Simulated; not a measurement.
# NaTiO2: from a guess to a relaxed structure, part 2 of 3

The task: take a trial cell of NaTiO2 to zero force and stress.

DFT PBE, scalar-relativistic, plane waves, PAW. Earlier steps stand in the parts before.

### 3 Rough relaxation on the coarse mesh

input.yaml reads:

```yaml
crystal:
  lattice:
    - [3.28639235, 0.0, 0.0]
    - [-1.64319618, 2.84609927, 0.0]
    - [0.0, 0.0, 5.78336842]
  atoms:
    - { symbol: Na, position: [0.0, 0.0, 0.0] }
    - { symbol: Ti, position: [0.0, 0.0, 0.5], spin: 1.0 }
    - { symbol: O, position: [0.0, 0.0, 0.2526292] }
    - { symbol: O, position: [0.0, 0.0, 0.7473708] }
basis:
  ecutwfc: 420
kpoints:
  mp_grid: { grid: [6, 6, 4] }
hamiltonian:
  xc: pbe
scf:
  occupations: { method: gaussian, width: 0.1 }
  lower_state_search: "off"
output:
  forces: true
  stress: true
  eigenvalues: true
  populations: true
magnetization:
  spin_polarized: true
relax:
  adjacent_minimum: "off"
  f_tol: 0.04
  max_steps: 70
  cell: { stress_tol: 0.4 }
```

Run with:

```sh
$ dft run input.yaml --threads 1 --pin off --max-ram 2560MiB --backend cpu --events-out ev --progress --plain --runs-dir out
```

The program printed:

```text
Warning: RAYON_NUM_THREADS=1 ignored (pool sized by the plan → 1); use --threads N
Engine: dft, aarch64-unknown-linux-gnu
Pseudopotentials: kind: paw
Pseudopotential: Na, paw, valence charge 9, recommended cutoff 420 eV (normal), Na.paw
Pseudopotential: Ti, paw, valence charge 12, recommended cutoff 420 eV (normal), Ti.paw
Pseudopotential: O, paw, valence charge 6, recommended cutoff 420 eV (normal), O.paw
Functional definition: PBE
  parameter kappa = 0.804
  parameter beta = 0.06672455060314922
  exchange = pbe_x(kappa = kappa, mu = beta*pi^2/3)
  correlation = pbe_c(beta = beta)
Crystal: 4 atoms, lattice volume = 54.094 Å³
Basis set: ecut = 420 eV, 1087 PW (Γ), exchange–correlation on 48×48×80 points (8 copies of the dense FFT grid, shifted against one another)
Bands: 21, of which v1, the nominal top of the filled ones, is band 17 counted from 1 (16 counted from 0)
Symmetry: 24 space group operations
Space group: P6/mmm (ITA 191), of the structure as read, at distance tolerance 3.8e-5 Å
Magnetic group: BNS 191.233 (UNI 1463), of the structure as read, at distance tolerance 3.8e-5 Å
k-points: 21 of 144
Non-local potential: Na, projectors of the file, l = 0: 3, l = 1: 2, l = 2: 1
Non-local potential: Ti, projectors of the file, l = 0: 3, l = 1: 2, l = 2: 3, l = 3: 1
Non-local potential: O, projectors of the file, l = 0: 2, l = 1: 2, l = 2: 1
PAW form: soft (Blöchl's): semilocal exchange-correlation on the pseudo side does not see the compensation charge
PAW one-centre angular grid: Na, 110 points (default); XC on 64 Gauss nodes
PAW one-centre angular grid: Ti, 590 points (default); XC on 64 Gauss nodes
PAW one-centre angular grid: O, 110 points (default); XC on 64 Gauss nodes
Initial density: superposition of atomic densities (chi_scale 0.1, normalization cell, long waves kept (reshape's long-wave potential 0.02 eV rms))
Starting moments: Σ|m| = 1 μB on 1 of 4 sites
Initial wavefunctions: pseudopotential atomic-orbital guess
Functional: x = pbe(κ = 0.804, μ = 0.2195149727645171), c = pbe(β = 0.06672455060314922)
SCF iter   1: F=—  HF=-5108.218012 eV  |F-HF|=—  |Δ(HF+E_count)|=         —  Δρ=8.49e-2 (↑7.08e-2 ↓8.49e-2)  dr2=1.09e1  dr2_m=2.64e-1  M=0.558 μB ∫|m|=0.612 μB  β_m=0.30  ethr=3.10e-3  ⟨swp⟩=5.1  Hψ=3558  notcnv=0
preconditioner: auto → Kerker (q_TF=auto, 2.513 Å⁻¹)  [metal: Δε(μ)=0.075 eV  Ē_g=9.702 eV  σ=0.100 eV  W_gap=0.38  n_scr=22 (ndim 8)  ℏωp=19.9 eV  f_vac=0.000  D(μ)=1.97/eV (n_scr^D=22)]
spin=Collinear: Kerker preconditioning applied to the charge; magnetization (m = ρ↑ − ρ↓) channel mixes plain (no charge-response kernel on spin).
SCF iter   2: F=—  HF=-5106.248873 eV  |F-HF|=—  |Δ(HF+E_count)|=    1.97e0  Δρ=4.86e-2 (↑2.56e-2 ↓4.86e-2)  dr2=3.97e0  dr2_m=1.67e-1  M=0.602 μB ∫|m|=0.618 μB  β_m=0.30  ethr=3.10e-3  ⟨swp⟩=2.1  Hψ=1844  notcnv=0  defer=8
SCF iter   3: F=—  HF=-5105.740635 eV  |F-HF|=—  |Δ(HF+E_count)|=   5.08e-1  Δρ=3.03e-2 (↑2.23e-2 ↓3.03e-2)  dr2=1.59e0  dr2_m=1.28e-1  M=0.524 μB ∫|m|=0.535 μB  β_m=0.30  ethr=3.10e-3  ⟨swp⟩=2.3  Hψ=1351  notcnv=0  defer=16
SCF iter   4: F=—  HF=-5105.425724 eV  |F-HF|=—  |Δ(HF+E_count)|=   3.15e-1  Δρ=2.38e-2 (↑1.60e-2 ↓2.38e-2)  dr2=6.36e-1  dr2_m=1.21e-1  M=0.441 μB ∫|m|=0.453 μB  β_m=0.30  ethr=3.10e-3  ⟨swp⟩=2.6  Hψ=1675  notcnv=0  defer=16
SCF iter   5: F=—  HF=-5105.422010 eV  |F-HF|=—  |Δ(HF+E_count)|=   3.71e-3  Δρ=2.26e-2 (↑2.26e-2 ↓1.62e-2)  dr2=4.49e-1  dr2_m=5.49e-2  M=0.387 μB ∫|m|=0.400 μB  β_m=0.30  ethr=1.93e-3  ⟨swp⟩=2.5  Hψ=1377  notcnv=0  defer=12
SCF iter   6: F=—  HF=-5105.382342 eV  |F-HF|=—  |Δ(HF+E_count)|=   3.97e-2  Δρ=1.38e-2 (↑1.38e-2 ↓1.22e-2)  dr2=4.97e-2  dr2_m=7.35e-2  M=0.365 μB ∫|m|=0.375 μB  β_m=0.30  ethr=1.36e-3  ⟨swp⟩=2.1  Hψ=1323  notcnv=0  defer=12
SCF iter   7: F=—  HF=-5105.401259 eV  |F-HF|=—  |Δ(HF+E_count)|=   1.89e-2  Δρ=1.32e-2 (↑6.95e-3 ↓1.32e-2)  dr2=6.21e-2  dr2_m=4.66e-2  M=0.381 μB ∫|m|=0.390 μB  β_m=0.30  ethr=1.51e-4  ⟨swp⟩=2.5  Hψ=1733  notcnv=0  defer=12
SCF iter   8: F=—  HF=-5105.403464 eV  |F-HF|=—  |Δ(HF+E_count)|=   2.20e-3  Δρ=9.85e-3 (↑5.50e-3 ↓9.85e-3)  dr2=2.02e-2  dr2_m=2.79e-2  M=0.385 μB ∫|m|=0.395 μB  β_m=0.30  ethr=1.51e-4  ⟨swp⟩=2.2  Hψ=1386  notcnv=0  defer=12
SCF iter   9: F=—  HF=-5105.408324 eV  |F-HF|=—  |Δ(HF+E_count)|=   4.86e-3  Δρ=5.52e-3 (↑5.51e-3 ↓5.52e-3)  dr2=3.09e-3  dr2_m=1.45e-2  M=0.387 μB ∫|m|=0.398 μB  β_m=0.30  ethr=6.12e-5  ⟨swp⟩=2.0  Hψ=1298  notcnv=0  defer=12
Mixer restart at iter 9: flushing history
spin-set hold released at iteration 9 (site moments contracting): the magnetisation degrees of freedom join the quasi-Newton model from the next iteration; the mixer history was flushed
SCF iter  10: F=—  HF=-5105.410944 eV  |F-HF|=—  |Δ(HF+E_count)|=   2.62e-3  Δρ=4.72e-3 (↑4.03e-3 ↓4.72e-3)  dr2=3.22e-3  dr2_m=9.14e-3  M=0.387 μB ∫|m|=0.400 μB  β_m=0.65  ethr=9.36e-6  ⟨swp⟩=1.7  Hψ=1058  notcnv=0  defer=9
SCF iter  11: F=—  HF=-5105.414988 eV  |F-HF|=—  |Δ(HF+E_count)|=   4.04e-3  Δρ=1.27e-3 (↑1.27e-3 ↓1.02e-3)  dr2=2.21e-3  dr2_m=2.89e-5  M=0.384 μB ∫|m|=0.404 μB  β_m=0.57  ethr=9.36e-6  ⟨swp⟩=2.3  Hψ=1450  notcnv=0  defer=9
SCF iter  12: F=—  HF=-5105.414562 eV  |F-HF|=—  |Δ(HF+E_count)|=   4.26e-4  Δρ=3.38e-4 (↑3.38e-4 ↓2.74e-4)  dr2=7.12e-4  dr2_m=1.78e-5  M=0.386 μB ∫|m|=0.407 μB  β_m=0.75  ethr=6.71e-6  ⟨swp⟩=2.0  Hψ=1215  notcnv=0  defer=9
SCF iter  13: F=—  HF=-5105.414442 eV  |F-HF|=—  |Δ(HF+E_count)|=   1.21e-4  Δρ=1.72e-4 (↑1.43e-4 ↓1.72e-4)  dr2=2.54e-4  dr2_m=7.36e-7  M=0.386 μB ∫|m|=0.407 μB  β_m=0.80  ethr=2.16e-6  ⟨swp⟩=1.1  Hψ=892  notcnv=0  defer=9
SCF iter  14: F=—  HF=-5105.414385 eV  |F-HF|=—  |Δ(HF+E_count)|=   5.65e-5  Δρ=6.25e-5 (↑6.25e-5 ↓6.09e-5)  dr2=1.89e-5  dr2_m=6.64e-7  M=0.385 μB ∫|m|=0.407 μB  β_m=0.90  ethr=7.69e-7  ⟨swp⟩=2.0  Hψ=1026  notcnv=0  defer=9
SCF iter  15: F=—  HF=-5105.414692 eV  |F-HF|=—  |Δ(HF+E_count)|=   3.07e-4  Δρ=5.17e-5 (↑2.10e-5 ↓5.17e-5)  dr2=2.50e-6  dr2_m=3.32e-7  M=0.385 μB ∫|m|=0.406 μB  β_m=0.95  ethr=5.73e-8  ⟨swp⟩=2.0  Hψ=1335  notcnv=0  defer=9
SCF iter  16: F=—  HF=-5105.414693 eV  |F-HF|=—  |Δ(HF+E_count)|=   1.26e-6  Δρ=1.09e-5 (↑8.09e-6 ↓1.09e-5)  dr2=1.92e-7  dr2_m=1.91e-8  M=0.385 μB ∫|m|=0.406 μB  β_m=0.97  ethr=7.57e-9  ⟨swp⟩=2.0  Hψ=1324  notcnv=0  defer=9
iter 17 did not close the SCF: its close was put off for a magnetic moment that had not settled (scf_convergence_deferred on its scf_iter line)
SCF iter  17: F=-5105.414694 eV  HF=-5105.414694 eV  |F-HF|=2.10e-8  |Δ(HF+E_count)|=   3.04e-7  Δρ=2.90e-6 (↑2.77e-6 ↓2.90e-6)  dr2=2.25e-8  dr2_m=8.29e-10  M=0.385 μB ∫|m|=0.406 μB  β_m=0.99  ethr=3.03e-10  ⟨swp⟩=6.5  Hψ=3588  notcnv=0
iter 18 did not close the SCF: its close was put off until two iterations running show no level that it waits for move by more than its bar (scf_convergence_deferred on its scf_iter line)
SCF iter  18: F=-5105.414694 eV  HF=-5105.414694 eV  |F-HF|=6.51e-10  |Δ(HF+E_count)|=   3.21e-8  Δρ=9.33e-7 (↑8.63e-7 ↓9.33e-7)  dr2=1.24e-9  dr2_m=3.78e-12  M=0.385 μB ∫|m|=0.406 μB  β_m=0.90  ethr=6.82e-11  ⟨swp⟩=2.0  Hψ=2870  notcnv=0
SCF iter  19: F=-5105.414694 eV  HF=-5105.414694 eV  |F-HF|=1.82e-11  |Δ(HF+E_count)|=  1.03e-10  Δρ=3.10e-7 (↑3.00e-7 ↓3.10e-7)  dr2=3.04e-10  dr2_m=8.88e-13  M=0.385 μB ∫|m|=0.406 μB  ethr=3.76e-12  ⟨swp⟩=1.0  Hψ=2568  notcnv=0
SCF 1 converged in 19 iterations: F = -5105.414694 eV  dr2 = 3.04e-10
relax step   1: F+E_penalty+E_count = -5105.41469353 eV  Δ(F+E_penalty+E_count) = +0.000e0 eV  max|allowed force component| = 4.650e0 eV/Å  Δτ_max = 0.0000 Å  P = +128.853 GPa  Ω = 54.094 Å³  (19 SCF iters, dr2 threshold 1.00e-7 eV, accepted)
[... from here on, the SCF cycles and remarks between the steps are left out ...]
relax step   2: F+E_penalty+E_count = -5110.92643196 eV  Δ(F+E_penalty+E_count) = -5.512e0 eV  max|allowed force component| = 9.047e-1 eV/Å  Δτ_max = 0.0106 Å  P = +94.760 GPa  Ω = 56.784 Å³  energy of the carried Pulay correction = -7.125e-3 eV  (20 SCF iters, dr2 threshold 4.00e-7 eV, accepted)
relax step   3: F+E_penalty+E_count = -5114.75973507 eV  Δ(F+E_penalty+E_count) = -3.833e0 eV  max|allowed force component| = 8.044e-1 eV/Å  Δτ_max = 0.0030 Å  P = +65.036 GPa  Ω = 59.544 Å³  energy of the carried Pulay correction = -1.409e-2 eV  (15 SCF iters, dr2 threshold 4.00e-7 eV, accepted)
relax step   4: F+E_penalty+E_count = -5117.32752969 eV  Δ(F+E_penalty+E_count) = -2.568e0 eV  max|allowed force component| = 1.052e0 eV/Å  Δτ_max = 0.0139 Å  P = +42.317 GPa  Ω = 62.380 Å³  energy of the carried Pulay correction = -2.090e-2 eV  (14 SCF iters, dr2 threshold 4.00e-7 eV, accepted)
relax step   5: F+E_penalty+E_count = -5118.95319912 eV  Δ(F+E_penalty+E_count) = -1.626e0 eV  max|allowed force component| = 9.058e-1 eV/Å  Δτ_max = 0.0198 Å  P = +24.069 GPa  Ω = 65.510 Å³  energy of the carried Pulay correction = -2.804e-2 eV  (13 SCF iters, dr2 threshold 4.00e-7 eV, accepted)
relax step   6: F+E_penalty+E_count = -5119.75291817 eV  Δ(F+E_penalty+E_count) = -7.997e-1 eV  max|allowed force component| = 6.195e-1 eV/Å  Δτ_max = 0.0239 Å  P = +9.128 GPa  Ω = 69.161 Å³  energy of the carried Pulay correction = -3.593e-2 eV  (12 SCF iters, dr2 threshold 4.00e-7 eV, accepted)
relax step   7: F+E_penalty+E_count = -5119.91939983 eV  Δ(F+E_penalty+E_count) = -1.665e-1 eV  max|allowed force component| = 3.377e-1 eV/Å  Δτ_max = 0.0184 Å  P = +0.738 GPa  Ω = 73.376 Å³  energy of the carried Pulay correction = -4.448e-2 eV  (11 SCF iters, dr2 threshold 4.00e-7 eV, accepted)
relax step   8: F+E_penalty+E_count = -5119.92840905 eV  Δ(F+E_penalty+E_count) = -9.009e-3 eV  max|allowed force component| = 1.092e-1 eV/Å  Δτ_max = 0.0093 Å  P = +0.489 GPa  Ω = 70.034 Å³  energy of the carried Pulay correction = -3.774e-2 eV  (10 SCF iters, dr2 threshold 4.00e-7 eV, accepted)
relax step   9: F+E_penalty+E_count = -5119.93528699 eV  Δ(F+E_penalty+E_count) = -6.878e-3 eV  max|allowed force component| = 1.803e-1 eV/Å  Δτ_max = 0.0024 Å  P = +0.198 GPa  Ω = 72.409 Å³  energy of the carried Pulay correction = -4.256e-2 eV  (10 SCF iters, dr2 threshold 4.00e-7 eV, accepted)
relax step  10: F+E_penalty+E_count = -5119.93617054 eV  Δ(F+E_penalty+E_count) = -8.835e-4 eV  max|allowed force component| = 6.157e-3 eV/Å  Δτ_max = 0.0025 Å  P = +0.013 GPa  Ω = 72.268 Å³  energy of the carried Pulay correction = -4.228e-2 eV  (9 SCF iters, dr2 threshold 4.00e-7 eV, accepted)
relax step  11: F+E_penalty+E_count = -5120.54393686 eV  Δ(F+E_penalty+E_count) = -6.078e-1 eV  max|allowed force component| = 2.907e-1 eV/Å  Δτ_max = 0.0000 Å  P = +7.828 GPa  Ω = 72.268 Å³  stress off target by 1.68e1 GPa  SCF on the basis re-selected at this cell (its energy is not comparable with the rows above)  (12 SCF iters)
relax step  12: F+E_penalty+E_count = -5120.73556464 eV  Δ(F+E_penalty+E_count) = -1.916e-1 eV  max|allowed force component| = 1.938e-1 eV/Å  Δτ_max = 0.0213 Å  P = +2.665 GPa  Ω = 79.453 Å³  energy of the carried Pulay correction = -2.164e-2 eV  (13 SCF iters, dr2 threshold 4.00e-7 eV, accepted)
relax step  13: F+E_penalty+E_count = -5120.75395621 eV  Δ(F+E_penalty+E_count) = -1.839e-2 eV  max|allowed force component| = 5.394e-2 eV/Å  Δτ_max = 0.0145 Å  P = -0.068 GPa  Ω = 85.619 Å³  energy of the carried Pulay correction = -4.788e-2 eV  (13 SCF iters, dr2 threshold 4.00e-7 eV, accepted)
relax step  14: F+E_penalty+E_count = -5120.75491125 eV  Δ(F+E_penalty+E_count) = -9.550e-4 eV  max|allowed force component| = 1.461e-2 eV/Å  Δτ_max = 0.0009 Å  P = +0.005 GPa  Ω = 85.425 Å³  energy of the carried Pulay correction = -4.710e-2 eV  (9 SCF iters, dr2 threshold 1.82e-7 eV, accepted)
relax step  15: F+E_penalty+E_count = -5120.81718931 eV  Δ(F+E_penalty+E_count) = -6.228e-2 eV  max|allowed force component| = 9.610e-3 eV/Å  Δτ_max = 0.0000 Å  P = +0.722 GPa  Ω = 85.425 Å³  stress off target by 7.72e-1 GPa  SCF on the basis re-selected at this cell (its energy is not comparable with the rows above)  (9 SCF iters)
relax step  16: F+E_penalty+E_count = -5120.82103953 eV  Δ(F+E_penalty+E_count) = -3.850e-3 eV  max|allowed force component| = 1.456e-3 eV/Å  Δτ_max = 0.0021 Å  P = +0.336 GPa  Ω = 87.769 Å³  energy of the carried Pulay correction = -4.539e-3 eV  (11 SCF iters, dr2 threshold 4.00e-7 eV, accepted)
relax step  17: F+E_penalty+E_count = -5120.81814993 eV  Δ(F+E_penalty+E_count) = +2.890e-3 eV  max|allowed force component| = 2.623e-3 eV/Å  Δτ_max = 0.0014 Å  P = +0.013 GPa  Ω = 90.335 Å³  energy of the carried Pulay correction = -1.079e-2 eV  (11 SCF iters, dr2 threshold 4.00e-7 eV, accepted)
relax step  18: F+E_penalty+E_count = -5120.83018603 eV  Δ(F+E_penalty+E_count) = -1.204e-2 eV  max|allowed force component| = 1.902e-3 eV/Å  Δτ_max = 0.0000 Å  P = +0.060 GPa  Ω = 90.335 Å³  stress off target by 1.23e-1 GPa  SCF on the basis re-selected at this cell (its energy is not comparable with the rows above)  (12 SCF iters)
basis re-selected at this cell: Δ(F+E_penalty+E_count) = -1.204e-2 eV, ΔP = +0.047 GPa vs the last step (what re-selecting the basis moved, of the pressure what is left beyond the Pulay correction that the steps carried, after the strain that the cell walked since its last selection, with what the two solves' SCF thresholds leave and, on support functions, any second-order correction that the steps lacked; it is no measure of the basis error at this ecutwfc). The dense FFT grid was sized anew with the basis: this SCF ran on 25×25×54 points, the steps before it on 24×24×54, so part of this shift can come from that change (see relax.cell in the input reference). This SCF's stress stands 1.23e-1 GPa from its target on what of the cell is left free (relax.cell.stress_tol is 4.00e-1 GPa) and its largest allowed force component is 1.90e-3 eV/Å (relax.f_tol is 4.00e-2 eV/Å): within both
SCF converged after 12 iterations
Magnetization: 0.0727 μB (16.5363 up, 16.4637 down)
Absolute magnetization: 0.0738 μB (∫|ρ↑−ρ↓|, with the PAW one-centre terms)
Spin contamination: 0.0001 ħ² per cell (⟨S²⟩ above its minimum at these occupations)
Per-site moments (μB) at R_I (Å): [(-6.80655273363741e-7, 0.8720780385215468), (0.023324946951838822, 0.7248981619667286), (0.00037888696367677633, 0.7248981619667291), (0.00037888696367680176, 0.7248981619667286)]
Free energy (F): -5120.830186 eV
Harris-Foulkes:  -5120.830186 eV  (|F-HF|=9.09e-12)
Internal energy: -5120.818615 eV  (E = F + TS)
E sigma→0 (E₀):  -5120.824400 eV
Entropy (-TS):   -0.011572 eV (-2.893 meV/atom)
Fermi energy:    2.386797 eV
--- Per-component energies (eV) ---
  E_band       = -572.020365
  E_kinetic    = 737.829579
  E_local      = -3825.387524  (includes V_loc(G=0)·N_el)
  E_nonlocal   = 217.786118
  E_hartree    = 1466.886633
  E_xc         = -281.679754
  E_vxc        = -356.923434  (∫ρ·V_xc dr)
  E_paw        = -1625.015094  (= ΣΔE_a)
  E_vpaw       = -279.104243  (= ΣTr[D̂ρ^β])
  E_aug_tail   = 0.004887  (compensation charges beyond the density's cutoff)
  E_ewald      = -1811.243460
  E_smearing   = -0.011572  (= −TS)
  E_closure    = 0.000000  (closes the sum)
  Σ components = -5120.830186   (vs F -5120.830186, Δ=0.00e0)
--- Forces (eV/Å), atoms counted from 1 ---
  atom   1  Na     0.00000000     0.00000000     0.00000000
  atom   2  Ti    -0.00000000     0.00000000     0.00000000
  atom   3  O      0.00000000    -0.00000000     0.00190249
  atom   4  O      0.00000000    -0.00000000    -0.00190249
  max |Σ_I F_I| component: 7.23e-20 eV/Å
--- Stress (GPa, compression-positive) ---
        0.123470      -0.000000       0.000000
       -0.000000       0.123470       0.000000
        0.000000       0.000000      -0.066585
  P = ⅓ Tr σ = 0.0601 GPa (0.601 kbar)
--- Band table (eV; the first three rows and the last of 42) ---
  k-point 0 ↑: bands = ["-54.9018", "-48.8576", "-31.3160", "-31.3160", "-31.0147", "-20.8529", "-20.8529", "-20.6687", "-14.3943", "-13.3474", "-1.5405", "0.1518", "0.1518", "0.6479", "1.1210", "1.2594", "1.2594", "3.0139", "3.0139", "4.4477", "5.8446"]
  k-point 1 ↑: bands = ["-54.9018", "-48.8576", "-31.3160", "-31.3160", "-31.0147", "-20.8529", "-20.8529", "-20.6700", "-14.3537", "-13.3946", "-1.3989", "0.1543", "0.1543", "0.6494", "0.8608", "1.2563", "1.2563", "3.0139", "3.0139", "4.5719", "5.8452"]
  k-point 2 ↑: bands = ["-54.9018", "-48.8576", "-31.3160", "-31.3160", "-31.0147", "-20.8529", "-20.8529", "-20.6714", "-14.3089", "-13.4462", "-1.2272", "0.1567", "0.1567", "0.5813", "0.6527", "1.2528", "1.2528", "3.0140", "3.0140", "4.6766", "5.8458"]
  k-point 20 ↓: bands = ["-54.8609", "-48.8559", "-31.3002", "-31.3002", "-30.9844", "-20.8746", "-20.8746", "-20.6652", "-14.1925", "-13.3219", "-1.1012", "-0.5128", "-0.5128", "0.3322", "0.3322", "1.0418", "3.0869", "3.0869", "5.4957", "5.4957", "6.0288"]
--- Relaxed structure (15 steps of the walk, 15 accepted, 3 SCFs on fresh bases) ---
  F+E_penalty+E_count = -5120.83018603 eV   max|allowed force component| = 1.902e-3 eV/Å   (the final SCF, on the basis selected at the relaxed cell)
  cell:  # Å, volume = 90.3345 Å³
    - [3.6703655173997607, 3.2240315213583805e-9, 4.462845531754728e-34]
    - [-1.8351827614919736, 3.178629777630592, -3.1218454987728825e-33]
    - [7.853681878553071e-34, -5.890261408914804e-33, 7.742914911458308]
  atoms:
    - { symbol: Na, position: [-1.4473105660216383e-35, -6.992086565141164e-36, -1.4997518314567334e-19] }
    - { symbol: Ti, position: [-1.3025906592071997e-35, -8.392222499667128e-36, 0.5] }
    - { symbol: O, position: [7.023668612830686e-35, 1.3027632702130562e-34, 0.27304039917905754] }
    - { symbol: O, position: [-4.273767387601837e-35, -1.1489201795649795e-34, 0.7269596008209424] }
--- Löwdin populations: 4 sites ---
  site symbol       q [e]    m [muB]
     0     Na      8.2206    -0.0001
     1     Ti     11.0235     0.0698
     2      O      6.7924     0.0004
     3      O      6.7924     0.0004
  spilling = 0.005186 (of n_electrons = 33.000000)
```

It took 2.8 min on 1 thread of Arm Neoverse N1, shared host; peak memory 0.39 GiB.

The steps of the relaxation:

| step | energy from step 1 (eV/cell) | largest force component (eV/Å) | pressure (GPa) | volume (Å³) |
| --- | --- | --- | --- | --- |
| 1 | 0.0000 | 4.6498 | 128.85 | 54.09 |
| 2 | -5.5117 | 0.9047 | 94.76 | 56.78 |
| 3 | -9.3450 | 0.8044 | 65.04 | 59.54 |
| 4 | -11.9128 | 1.0520 | 42.32 | 62.38 |
| 5 | -13.5385 | 0.9058 | 24.07 | 65.51 |
| 6 | -14.3382 | 0.6195 | 9.13 | 69.16 |
| 7 | -14.5047 | 0.3377 | 0.74 | 73.38 |
| 8 | -14.5137 | 0.1092 | 0.49 | 70.03 |
| 9 | -14.5206 | 0.1803 | 0.20 | 72.41 |
| 10 | -14.5215 | 0.0062 | 0.01 | 72.27 |
| 11 | -15.1292 | 0.2907 | 7.83 | 72.27 |
| 12 | -15.3209 | 0.1938 | 2.66 | 79.45 |
| 13 | -15.3393 | 0.0539 | -0.07 | 85.62 |
| 14 | -15.3402 | 0.0146 | 0.00 | 85.42 |
| 15 | -15.4025 | 0.0096 | 0.72 | 85.42 |
| 16 | -15.4063 | 0.0015 | 0.34 | 87.77 |
| 17 | -15.4035 | 0.0026 | 0.01 | 90.33 |
| 18 | -15.4155 | 0.0019 | 0.06 | 90.33 |

Step 1 is the start. Steps 11, 15, 18 each repeat the geometry before them on a plane-wave basis chosen anew, so the energy can jump there without any move. The walk judges its steps with a correction for the finite basis (Pulay term) that this column leaves out, so accepted steps can climb here and lower ones be refused.

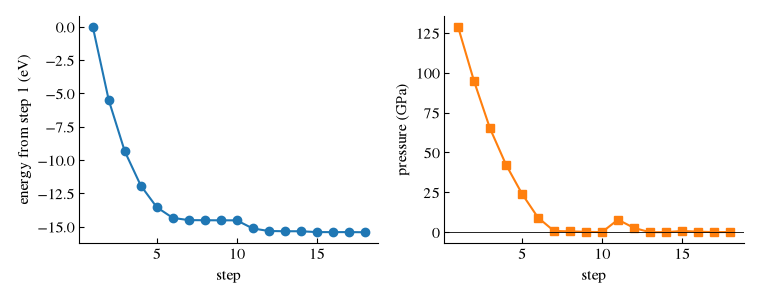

Energy and pressure along the relaxation.

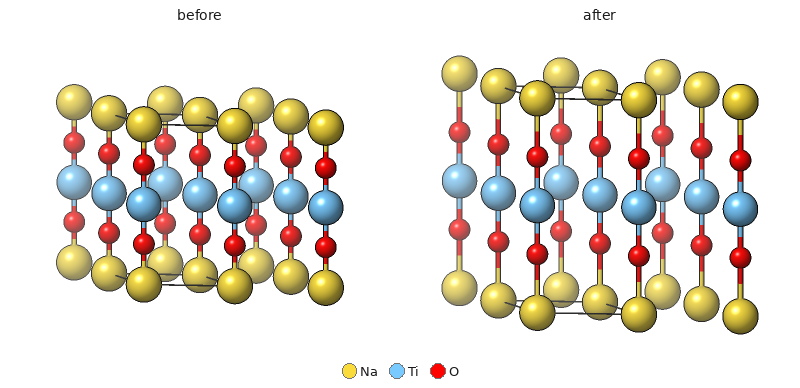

Before and after, at one scale.

|  | before | after | change |
| --- | --- | --- | --- |
| a (Å) | 3.286 | 3.670 | +11.7 % |
| b (Å) | 3.286 | 3.670 | +11.7 % |
| c (Å) | 5.783 | 7.743 | +33.9 % |
| volume (Å³/atom) | 13.52 | 22.58 | +67.0 % |
| shortest distance (Å) | 1.431 | 1.757 | +22.8 % |
| space group (0.01 Å) | P6/mmm | P6/mmm | same |

Forces and stress were held to the start's 24 operations: a distortion of lower symmetry was not tested.

Per atom:

```
atom  Löwdin electrons
 Na1              8.22
 Ti2             11.02
  O3              6.79
  O4              6.79
```

The Löwdin counts miss 0.17 of the 33 electrons, which the atomic orbitals do not span, so they are no charges.

(Continued in part 3 of 3.)
